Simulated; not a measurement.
C3H9NSSi: molecular dynamics (part 1 of 6)

- system: C3H9NSSi
- method: RKS PBE/STO-3G

It belongs to a series of runs on one base structure; here: dynamics from the start.

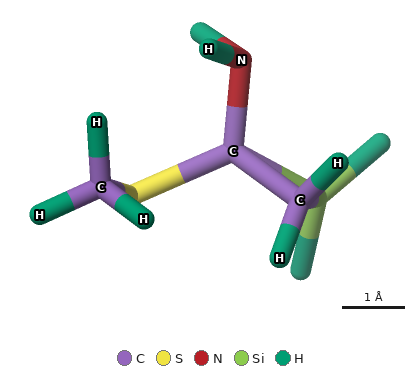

Figure 1. The starting structure (stick view, seen at a tilt). Bond lengths as drawn: C–C 1.58 Å, C–H 1.10 to 1.11 Å, C–N 1.52 Å, C–S 1.83 to 1.84 Å, C–Si 1.85 to 1.87 Å, H–N 1.07 Å and H–Si 1.45 Å.

### The input
```yaml
crystal:
  periodic: [false, false, false]
  atoms:
    - { symbol: C, position_ang: [-0.390872, -2.229243, -0.407805] }
    - { symbol: S, position_ang: [-1.472507, -0.834738, 0.081515] }
    - { symbol: C, position_ang: [-0.172074, 0.433308, 0.362721] }
    - { symbol: "N", position_ang: [0.740029, 0.300906, 1.570264] }
    - { symbol: C, position_ang: [0.633229, 0.948338, -0.901264] }
    - { symbol: Si, position_ang: [-0.506163, 2.200447, -0.155733] }
    - { symbol: H, position_ang: [0.230051, -1.983671, -1.292409] }
    - { symbol: H, position_ang: [-1.036772, -3.088284, -0.667726] }
    - { symbol: H, position_ang: [0.287482, -2.552033, 0.408223] }
    - { symbol: H, position_ang: [1.200115, -0.663294, 1.46012] }
    - { symbol: H, position_ang: [0.07146, 0.113666, 2.387914] }
    - { symbol: H, position_ang: [1.719293, 1.039267, -0.747229] }
    - { symbol: H, position_ang: [0.376722, 0.477432, -1.862679] }
    - { symbol: H, position_ang: [-1.746808, 2.50542, -0.848686] }
    - { symbol: H, position_ang: [0.045016, 3.28148, 0.641974] }
basis:
  gaussian: { orbitals: STO-3G }
hamiltonian:
  xc: pbe
md:
  timestep: 1.0
  n_steps: 250
  ensemble: nve
  temperature: 300.0
  initial_velocities: maxwell_boltzmann
  seed: 399280
scf:
  lower_state_search: "off"
```

Hardware: 1 thread of Arm Neoverse V2, 24 GiB of memory available, shared host.

Run as:
```bash
dft run input.yaml --threads 1 --pin off --max-ram 2048MiB --backend cpu --events-out ev --progress --plain --runs-dir out
```

### The program's output
```
Engine: dft, aarch64-unknown-linux-gnu
Functional definition: PBE
  parameter kappa = 0.804
  parameter beta = 0.06672455060314922
  exchange = pbe_x(kappa = kappa, mu = beta*pi^2/3)
  correlation = pbe_c(beta = beta)
these checks for a lower state are left out or cut short: stability, starts, cluster_reference, orbital_swaps, neighbouring_geometries, increment
669 factors; integrals over basis functions are off by at most 1.4e-5 eV
mean field evaluation 1: about -23172.9054 eV, gradient 2.2e1 eV
mean field evaluation 2: about -23171.4704 eV, gradient 3.0e1 eV
mean field evaluation 4: about -23174.4733 eV, gradient 1.1e0 eV
mean field evaluation 8: about -23174.3280 eV, gradient 5.5e-2 eV
mean field evaluation 16: about -23174.3280 eV, gradient 3.1e-6 eV
mean field -23174.32801319 eV, -851.6408463612 hartree, gradient 3.1e-6 eV, S^2 0.000000; 0 other end points of the search recorded, 0 dependent functions left out
the calculation of the forces begins
reference -23174.32804065 eV, -851.6408473700 hartree; 32, 32 occupied and 15, 15 virtual orbitals, 669 factors
md step     0: t =     0.00 fs  T =   300.0 K  F+E_penalty+E_count = -23174.32801319 eV  E_kin = 0.504114 eV  conserved = -23173.82389920 eV  (14 SCF iters)
these checks for a lower state are left out or cut short: stability, starts, cluster_reference, orbital_swaps, neighbouring_geometries, increment
669 factors; integrals over basis functions are off by at most 1.4e-5 eV
mean field -23174.24553798 eV, -851.6378154528 hartree, gradient 3.1e-6 eV, S^2 0.000000; 0 other end points of the search recorded, 0 dependent functions left out
the calculation of the forces begins
reference -23174.24556538 eV, -851.6378164598 hartree; 32, 32 occupied and 15, 15 virtual orbitals, 669 factors
md step     1: t =     1.00 fs  T =   255.7 K  F+E_penalty+E_count = -23174.24553798 eV  E_kin = 0.429592 eV  conserved = -23173.81594624 eV  (19 SCF iters)
[... from here on the SCF iterations and repeated set-up lines of each step are left out, up to the last step ...]
md step     2: t =     2.00 fs  T =   176.9 K  F+E_penalty+E_count = -23174.10255996 eV  E_kin = 0.297316 eV  conserved = -23173.80524385 eV  (19 SCF iters)
md step     3: t =     3.00 fs  T =   149.9 K  F+E_penalty+E_count = -23174.05618464 eV  E_kin = 0.251852 eV  conserved = -23173.80433272 eV  (18 SCF iters)
md step     4: t =     4.00 fs  T =   184.3 K  F+E_penalty+E_count = -23174.12227809 eV  E_kin = 0.309639 eV  conserved = -23173.81263931 eV  (18 SCF iters)
md step     5: t =     5.00 fs  T =   212.9 K  F+E_penalty+E_count = -23174.17809395 eV  E_kin = 0.357801 eV  conserved = -23173.82029269 eV  (19 SCF iters)
md step     6: t =     6.00 fs  T =   177.2 K  F+E_penalty+E_count = -23174.11478286 eV  E_kin = 0.297756 eV  conserved = -23173.81702653 eV  (19 SCF iters)
md step     7: t =     7.00 fs  T =   111.3 K  F+E_penalty+E_count = -23173.99131331 eV  E_kin = 0.187079 eV  conserved = -23173.80423478 eV  (19 SCF iters)
md step     8: t =     8.00 fs  T =   109.3 K  F+E_penalty+E_count = -23173.98801555 eV  E_kin = 0.183697 eV  conserved = -23173.80431839 eV  (19 SCF iters)
md step     9: t =     9.00 fs  T =   169.3 K  F+E_penalty+E_count = -23174.10239811 eV  E_kin = 0.284455 eV  conserved = -23173.81794279 eV  (19 SCF iters)
md step    10: t =    10.00 fs  T =   192.5 K  F+E_penalty+E_count = -23174.14437625 eV  E_kin = 0.323414 eV  conserved = -23173.82096227 eV  (19 SCF iters)
md step    11: t =    11.00 fs  T =   147.8 K  F+E_penalty+E_count = -23174.06014396 eV  E_kin = 0.248302 eV  conserved = -23173.81184238 eV  (19 SCF iters)
md step    12: t =    12.00 fs  T =   102.7 K  F+E_penalty+E_count = -23173.97701061 eV  E_kin = 0.172638 eV  conserved = -23173.80437301 eV  (19 SCF iters)
md step    13: t =    13.00 fs  T =   117.7 K  F+E_penalty+E_count = -23174.00487634 eV  E_kin = 0.197698 eV  conserved = -23173.80717794 eV  (19 SCF iters)
md step    14: t =    14.00 fs  T =   171.5 K  F+E_penalty+E_count = -23174.10399058 eV  E_kin = 0.288264 eV  conserved = -23173.81572630 eV  (19 SCF iters)
md step    15: t =    15.00 fs  T =   194.5 K  F+E_penalty+E_count = -23174.14704908 eV  E_kin = 0.326757 eV  conserved = -23173.82029184 eV  (19 SCF iters)
md step    16: t =    16.00 fs  T =   154.3 K  F+E_penalty+E_count = -23174.07265669 eV  E_kin = 0.259213 eV  conserved = -23173.81344344 eV  (19 SCF iters)
md step    17: t =    17.00 fs  T =   110.2 K  F+E_penalty+E_count = -23173.98821190 eV  E_kin = 0.185208 eV  conserved = -23173.80300384 eV  (19 SCF iters)
md step    18: t =    18.00 fs  T =   135.8 K  F+E_penalty+E_count = -23174.03692435 eV  E_kin = 0.228211 eV  conserved = -23173.80871299 eV  (19 SCF iters)
md step    19: t =    19.00 fs  T =   190.1 K  F+E_penalty+E_count = -23174.14013381 eV  E_kin = 0.319437 eV  conserved = -23173.82069706 eV  (19 SCF iters)
md step    20: t =    20.00 fs  T =   182.1 K  F+E_penalty+E_count = -23174.12577127 eV  E_kin = 0.306041 eV  conserved = -23173.81973026 eV  (19 SCF iters)
md step    21: t =    21.00 fs  T =   113.6 K  F+E_penalty+E_count = -23174.00006780 eV  E_kin = 0.190964 eV  conserved = -23173.80910371 eV  (19 SCF iters)
md step    22: t =    22.00 fs  T =    67.0 K  F+E_penalty+E_count = -23173.91555797 eV  E_kin = 0.112654 eV  conserved = -23173.80290435 eV  (19 SCF iters)
md step    23: t =    23.00 fs  T =    93.0 K  F+E_penalty+E_count = -23173.96402447 eV  E_kin = 0.156227 eV  conserved = -23173.80779749 eV  (19 SCF iters)
md step    24: t =    24.00 fs  T =   153.6 K  F+E_penalty+E_count = -23174.07494037 eV  E_kin = 0.258109 eV  conserved = -23173.81683131 eV  (19 SCF iters)
md step    25: t =    25.00 fs  T =   175.0 K  F+E_penalty+E_count = -23174.11416329 eV  E_kin = 0.294141 eV  conserved = -23173.82002244 eV  (19 SCF iters)
md step    26: t =    26.00 fs  T =   136.1 K  F+E_penalty+E_count = -23174.04091557 eV  E_kin = 0.228778 eV  conserved = -23173.81213785 eV  (19 SCF iters)
md step    27: t =    27.00 fs  T =   102.5 K  F+E_penalty+E_count = -23173.97570494 eV  E_kin = 0.172256 eV  conserved = -23173.80344870 eV  (19 SCF iters)
md step    28: t =    28.00 fs  T =   135.6 K  F+E_penalty+E_count = -23174.03799272 eV  E_kin = 0.227878 eV  conserved = -23173.81011497 eV  (19 SCF iters)
md step    29: t =    29.00 fs  T =   187.9 K  F+E_penalty+E_count = -23174.13602478 eV  E_kin = 0.315818 eV  conserved = -23173.82020678 eV  (19 SCF iters)
md step    30: t =    30.00 fs  T =   182.0 K  F+E_penalty+E_count = -23174.12373244 eV  E_kin = 0.305794 eV  conserved = -23173.81793853 eV  (19 SCF iters)
md step    31: t =    31.00 fs  T =   129.7 K  F+E_penalty+E_count = -23174.02661453 eV  E_kin = 0.217992 eV  conserved = -23173.80862235 eV  (20 SCF iters)
md step    32: t =    32.00 fs  T =   102.6 K  F+E_penalty+E_count = -23173.97752543 eV  E_kin = 0.172413 eV  conserved = -23173.80511196 eV  (20 SCF iters)
md step    33: t =    33.00 fs  T =   130.5 K  F+E_penalty+E_count = -23174.02963150 eV  E_kin = 0.219309 eV  conserved = -23173.81032294 eV  (20 SCF iters)
md step    34: t =    34.00 fs  T =   172.9 K  F+E_penalty+E_count = -23174.10748118 eV  E_kin = 0.290579 eV  conserved = -23173.81690196 eV  (20 SCF iters)
md step    35: t =    35.00 fs  T =   175.8 K  F+E_penalty+E_count = -23174.11316721 eV  E_kin = 0.295469 eV  conserved = -23173.81769794 eV  (19 SCF iters)
md step    36: t =    36.00 fs  T =   137.3 K  F+E_penalty+E_count = -23174.04104846 eV  E_kin = 0.230661 eV  conserved = -23173.81038730 eV  (19 SCF iters)
md step    37: t =    37.00 fs  T =   116.1 K  F+E_penalty+E_count = -23174.00056225 eV  E_kin = 0.195123 eV  conserved = -23173.80543956 eV  (19 SCF iters)
md step    38: t =    38.00 fs  T =   146.7 K  F+E_penalty+E_count = -23174.05920443 eV  E_kin = 0.246550 eV  conserved = -23173.81265400 eV  (19 SCF iters)
md step    39: t =    39.00 fs  T =   176.7 K  F+E_penalty+E_count = -23174.11654755 eV  E_kin = 0.296899 eV  conserved = -23173.81964862 eV  (19 SCF iters)
md step    40: t =    40.00 fs  T =   151.7 K  F+E_penalty+E_count = -23174.07036175 eV  E_kin = 0.254923 eV  conserved = -23173.81543924 eV  (19 SCF iters)
md step    41: t =    41.00 fs  T =   101.2 K  F+E_penalty+E_count = -23173.97671018 eV  E_kin = 0.169974 eV  conserved = -23173.80673657 eV  (19 SCF iters)
md step    42: t =    42.00 fs  T =    91.6 K  F+E_penalty+E_count = -23173.95945512 eV  E_kin = 0.153945 eV  conserved = -23173.80551034 eV  (20 SCF iters)
md step    43: t =    43.00 fs  T =   134.6 K  F+E_penalty+E_count = -23174.03816083 eV  E_kin = 0.226233 eV  conserved = -23173.81192743 eV  (19 SCF iters)
md step    44: t =    44.00 fs  T =   179.2 K  F+E_penalty+E_count = -23174.11881023 eV  E_kin = 0.301131 eV  conserved = -23173.81767922 eV  (19 SCF iters)
md step    45: t =    45.00 fs  T =   177.8 K  F+E_penalty+E_count = -23174.11562242 eV  E_kin = 0.298699 eV  conserved = -23173.81692298 eV  (19 SCF iters)
md step    46: t =    46.00 fs  T =   140.3 K  F+E_penalty+E_count = -23174.04528799 eV  E_kin = 0.235747 eV  conserved = -23173.80954107 eV  (19 SCF iters)
md step    47: t =    47.00 fs  T =   126.5 K  F+E_penalty+E_count = -23174.01834347 eV  E_kin = 0.212635 eV  conserved = -23173.80570860 eV  (19 SCF iters)
md step    48: t =    48.00 fs  T =   163.3 K  F+E_penalty+E_count = -23174.08722845 eV  E_kin = 0.274342 eV  conserved = -23173.81288691 eV  (19 SCF iters)
md step    49: t =    49.00 fs  T =   197.4 K  F+E_penalty+E_count = -23174.15102929 eV  E_kin = 0.331726 eV  conserved = -23173.81930332 eV  (19 SCF iters)
md step    50: t =    50.00 fs  T =   179.0 K  F+E_penalty+E_count = -23174.11605085 eV  E_kin = 0.300845 eV  conserved = -23173.81520634 eV  (19 SCF iters)
md step    51: t =    51.00 fs  T =   135.9 K  F+E_penalty+E_count = -23174.03618532 eV  E_kin = 0.228437 eV  conserved = -23173.80774795 eV  (19 SCF iters)
md step    52: t =    52.00 fs  T =   124.8 K  F+E_penalty+E_count = -23174.01696184 eV  E_kin = 0.209687 eV  conserved = -23173.80727474 eV  (19 SCF iters)
md step    53: t =    53.00 fs  T =   152.0 K  F+E_penalty+E_count = -23174.06779709 eV  E_kin = 0.255474 eV  conserved = -23173.81232292 eV  (19 SCF iters)
md step    54: t =    54.00 fs  T =   177.2 K  F+E_penalty+E_count = -23174.11415453 eV  E_kin = 0.297726 eV  conserved = -23173.81642861 eV  (19 SCF iters)
md step    55: t =    55.00 fs  T =   166.0 K  F+E_penalty+E_count = -23174.09466681 eV  E_kin = 0.278955 eV  conserved = -23173.81571194 eV  (19 SCF iters)
md step    56: t =    56.00 fs  T =   128.3 K  F+E_penalty+E_count = -23174.02552103 eV  E_kin = 0.215597 eV  conserved = -23173.80992388 eV  (19 SCF iters)
md step    57: t =    57.00 fs  T =   111.5 K  F+E_penalty+E_count = -23173.99439443 eV  E_kin = 0.187443 eV  conserved = -23173.80695132 eV  (19 SCF iters)
md step    58: t =    58.00 fs  T =   136.1 K  F+E_penalty+E_count = -23174.04163333 eV  E_kin = 0.228620 eV  conserved = -23173.81301336 eV  (19 SCF iters)
md step    59: t =    59.00 fs  T =   158.1 K  F+E_penalty+E_count = -23174.08314455 eV  E_kin = 0.265615 eV  conserved = -23173.81752944 eV  (19 SCF iters)
md step    60: t =    60.00 fs  T =   143.3 K  F+E_penalty+E_count = -23174.05357218 eV  E_kin = 0.240727 eV  conserved = -23173.81284533 eV  (19 SCF iters)
md step    61: t =    61.00 fs  T =   123.2 K  F+E_penalty+E_count = -23174.01442827 eV  E_kin = 0.207027 eV  conserved = -23173.80740084 eV  (19 SCF iters)
md step    62: t =    62.00 fs  T =   138.4 K  F+E_penalty+E_count = -23174.04179651 eV  E_kin = 0.232596 eV  conserved = -23173.80920085 eV  (19 SCF iters)
md step    63: t =    63.00 fs  T =   177.0 K  F+E_penalty+E_count = -23174.11170498 eV  E_kin = 0.297480 eV  conserved = -23173.81422463 eV  (19 SCF iters)
md step    64: t =    64.00 fs  T =   197.6 K  F+E_penalty+E_count = -23174.14884369 eV  E_kin = 0.332096 eV  conserved = -23173.81674728 eV  (19 SCF iters)
md step    65: t =    65.00 fs  T =   178.2 K  F+E_penalty+E_count = -23174.11443689 eV  E_kin = 0.299459 eV  conserved = -23173.81497749 eV  (18 SCF iters)
md step    66: t =    66.00 fs  T =   136.8 K  F+E_penalty+E_count = -23174.03951637 eV  E_kin = 0.229857 eV  conserved = -23173.80965902 eV  (19 SCF iters)
md step    67: t =    67.00 fs  T =   117.3 K  F+E_penalty+E_count = -23174.00466391 eV  E_kin = 0.197095 eV  conserved = -23173.80756863 eV  (19 SCF iters)
md step    68: t =    68.00 fs  T =   133.0 K  F+E_penalty+E_count = -23174.03712903 eV  E_kin = 0.223479 eV  conserved = -23173.81364994 eV  (19 SCF iters)
md step    69: t =    69.00 fs  T =   139.9 K  F+E_penalty+E_count = -23174.05255398 eV  E_kin = 0.235120 eV  conserved = -23173.81743392 eV  (19 SCF iters)
md step    70: t =    70.00 fs  T =   109.6 K  F+E_penalty+E_count = -23173.99649694 eV  E_kin = 0.184185 eV  conserved = -23173.81231226 eV  (19 SCF iters)
md step    71: t =    71.00 fs  T =    77.1 K  F+E_penalty+E_count = -23173.93682929 eV  E_kin = 0.129614 eV  conserved = -23173.80721567 eV  (19 SCF iters)
md step    72: t =    72.00 fs  T =    81.7 K  F+E_penalty+E_count = -23173.94603644 eV  E_kin = 0.137366 eV  conserved = -23173.80867092 eV  (19 SCF iters)
md step    73: t =    73.00 fs  T =   115.0 K  F+E_penalty+E_count = -23174.00582684 eV  E_kin = 0.193277 eV  conserved = -23173.81254935 eV  (19 SCF iters)
md step    74: t =    74.00 fs  T =   143.9 K  F+E_penalty+E_count = -23174.05692920 eV  E_kin = 0.241791 eV  conserved = -23173.81513846 eV  (19 SCF iters)
md step    75: t =    75.00 fs  T =   145.4 K  F+E_penalty+E_count = -23174.05947234 eV  E_kin = 0.244390 eV  conserved = -23173.81508187 eV  (19 SCF iters)
md step    76: t =    76.00 fs  T =   124.9 K  F+E_penalty+E_count = -23174.02067074 eV  E_kin = 0.209953 eV  conserved = -23173.81071738 eV  (19 SCF iters)
md step    77: t =    77.00 fs  T =   119.0 K  F+E_penalty+E_count = -23174.00765164 eV  E_kin = 0.200009 eV  conserved = -23173.80764237 eV  (19 SCF iters)
md step    78: t =    78.00 fs  T =   147.2 K  F+E_penalty+E_count = -23174.06039319 eV  E_kin = 0.247406 eV  conserved = -23173.81298740 eV  (19 SCF iters)
md step    79: t =    79.00 fs  T =   171.9 K  F+E_penalty+E_count = -23174.10589164 eV  E_kin = 0.288808 eV  conserved = -23173.81708329 eV  (19 SCF iters)
md step    80: t =    80.00 fs  T =   162.2 K  F+E_penalty+E_count = -23174.08556405 eV  E_kin = 0.272575 eV  conserved = -23173.81298931 eV  (19 SCF iters)
md step    81: t =    81.00 fs  T =   143.8 K  F+E_penalty+E_count = -23174.05092164 eV  E_kin = 0.241683 eV  conserved = -23173.80923877 eV  (19 SCF iters)
md step    82: t =    82.00 fs  T =   145.5 K  F+E_penalty+E_count = -23174.05515087 eV  E_kin = 0.244524 eV  conserved = -23173.81062678 eV  (19 SCF iters)
md step    83: t =    83.00 fs  T =   159.5 K  F+E_penalty+E_count = -23174.08103477 eV  E_kin = 0.267991 eV  conserved = -23173.81304363 eV  (19 SCF iters)
md step    84: t =    84.00 fs  T =   164.3 K  F+E_penalty+E_count = -23174.09064174 eV  E_kin = 0.276110 eV  conserved = -23173.81453179 eV  (19 SCF iters)
md step    85: t =    85.00 fs  T =   147.5 K  F+E_penalty+E_count = -23174.06183932 eV  E_kin = 0.247776 eV  conserved = -23173.81406298 eV  (19 SCF iters)
md step    86: t =    86.00 fs  T =   119.6 K  F+E_penalty+E_count = -23174.01034763 eV  E_kin = 0.201023 eV  conserved = -23173.80932511 eV  (19 SCF iters)
md step    87: t =    87.00 fs  T =   118.3 K  F+E_penalty+E_count = -23174.00654497 eV  E_kin = 0.198766 eV  conserved = -23173.80777873 eV  (19 SCF iters)
md step    88: t =    88.00 fs  T =   150.6 K  F+E_penalty+E_count = -23174.06769331 eV  E_kin = 0.253052 eV  conserved = -23173.81464122 eV  (19 SCF iters)
md step    89: t =    89.00 fs  T =   168.7 K  F+E_penalty+E_count = -23174.10025152 eV  E_kin = 0.283406 eV  conserved = -23173.81684565 eV  (19 SCF iters)
md step    90: t =    90.00 fs  T =   153.5 K  F+E_penalty+E_count = -23174.06923729 eV  E_kin = 0.257957 eV  conserved = -23173.81127989 eV  (19 SCF iters)
md step    91: t =    91.00 fs  T =   142.1 K  F+E_penalty+E_count = -23174.04720831 eV  E_kin = 0.238763 eV  conserved = -23173.80844547 eV  (19 SCF iters)
md step    92: t =    92.00 fs  T =   158.2 K  F+E_penalty+E_count = -23174.07655279 eV  E_kin = 0.265796 eV  conserved = -23173.81075692 eV  (19 SCF iters)
md step    93: t =    93.00 fs  T =   185.5 K  F+E_penalty+E_count = -23174.12542591 eV  E_kin = 0.311709 eV  conserved = -23173.81371673 eV  (19 SCF iters)
md step    94: t =    94.00 fs  T =   196.7 K  F+E_penalty+E_count = -23174.14629746 eV  E_kin = 0.330574 eV  conserved = -23173.81572357 eV  (19 SCF iters)
md step    95: t =    95.00 fs  T =   176.1 K  F+E_penalty+E_count = -23174.11045363 eV  E_kin = 0.295995 eV  conserved = -23173.81445852 eV  (19 SCF iters)
md step    96: t =    96.00 fs  T =   140.9 K  F+E_penalty+E_count = -23174.04517411 eV  E_kin = 0.236825 eV  conserved = -23173.80834894 eV  (19 SCF iters)
md step    97: t =    97.00 fs  T =   137.3 K  F+E_penalty+E_count = -23174.03815981 eV  E_kin = 0.230787 eV  conserved = -23173.80737236 eV  (19 SCF iters)
md step    98: t =    98.00 fs  T =   170.3 K  F+E_penalty+E_count = -23174.10077522 eV  E_kin = 0.286135 eV  conserved = -23173.81463979 eV  (19 SCF iters)
md step    99: t =    99.00 fs  T =   188.5 K  F+E_penalty+E_count = -23174.13358362 eV  E_kin = 0.316830 eV  conserved = -23173.81675314 eV  (19 SCF iters)
md step   100: t =   100.00 fs  T =   172.3 K  F+E_penalty+E_count = -23174.10140674 eV  E_kin = 0.289458 eV  conserved = -23173.81194834 eV  (19 SCF iters)
md step   101: t =   101.00 fs  T =   153.0 K  F+E_penalty+E_count = -23174.06654509 eV  E_kin = 0.257114 eV  conserved = -23173.80943113 eV  (19 SCF iters)
md step   102: t =   102.00 fs  T =   153.1 K  F+E_penalty+E_count = -23174.06778030 eV  E_kin = 0.257189 eV  conserved = -23173.81059134 eV  (19 SCF iters)
md step   103: t =   103.00 fs  T =   165.1 K  F+E_penalty+E_count = -23174.08997390 eV  E_kin = 0.277509 eV  conserved = -23173.81246538 eV  (19 SCF iters)
md step   104: t =   104.00 fs  T =   171.1 K  F+E_penalty+E_count = -23174.10223527 eV  E_kin = 0.287589 eV  conserved = -23173.81464651 eV  (19 SCF iters)
md step   105: t =   105.00 fs  T =   155.2 K  F+E_penalty+E_count = -23174.07490116 eV  E_kin = 0.260852 eV  conserved = -23173.81404954 eV  (19 SCF iters)
md step   106: t =   106.00 fs  T =   128.8 K  F+E_penalty+E_count = -23174.02514349 eV  E_kin = 0.216440 eV  conserved = -23173.80870319 eV  (19 SCF iters)
md step   107: t =   107.00 fs  T =   130.0 K  F+E_penalty+E_count = -23174.02719595 eV  E_kin = 0.218525 eV  conserved = -23173.80867053 eV  (19 SCF iters)
md step   108: t =   108.00 fs  T =   157.6 K  F+E_penalty+E_count = -23174.07975397 eV  E_kin = 0.264780 eV  conserved = -23173.81497445 eV  (19 SCF iters)
md step   109: t =   109.00 fs  T =   167.8 K  F+E_penalty+E_count = -23174.09723112 eV  E_kin = 0.281986 eV  conserved = -23173.81524527 eV  (20 SCF iters)
md step   110: t =   110.00 fs  T =   154.0 K  F+E_penalty+E_count = -23174.06956393 eV  E_kin = 0.258719 eV  conserved = -23173.81084542 eV  (20 SCF iters)
md step   111: t =   111.00 fs  T =   145.5 K  F+E_penalty+E_count = -23174.05441070 eV  E_kin = 0.244567 eV  conserved = -23173.80984358 eV  (20 SCF iters)
md step   112: t =   112.00 fs  T =   153.6 K  F+E_penalty+E_count = -23174.06952623 eV  E_kin = 0.258156 eV  conserved = -23173.81137047 eV  (19 SCF iters)
md step   113: t =   113.00 fs  T =   166.8 K  F+E_penalty+E_count = -23174.09325054 eV  E_kin = 0.280281 eV  conserved = -23173.81296998 eV  (19 SCF iters)
md step   114: t =   114.00 fs  T =   169.0 K  F+E_penalty+E_count = -23174.09878559 eV  E_kin = 0.284005 eV  conserved = -23173.81478087 eV  (19 SCF iters)
md step   115: t =   115.00 fs  T =   149.2 K  F+E_penalty+E_count = -23174.06390699 eV  E_kin = 0.250639 eV  conserved = -23173.81326808 eV  (19 SCF iters)
md step   116: t =   116.00 fs  T =   125.6 K  F+E_penalty+E_count = -23174.01887193 eV  E_kin = 0.210977 eV  conserved = -23173.80789459 eV  (19 SCF iters)
md step   117: t =   117.00 fs  T =   135.6 K  F+E_penalty+E_count = -23174.03726638 eV  E_kin = 0.227911 eV  conserved = -23173.80935547 eV  (19 SCF iters)
```

Timing: the PBE/STO-3G dynamics run behind this (15 atoms in its input) took 11 min (wall time) on one thread of Arm Neoverse V2. The machine was shared with other jobs. The program was a development build.
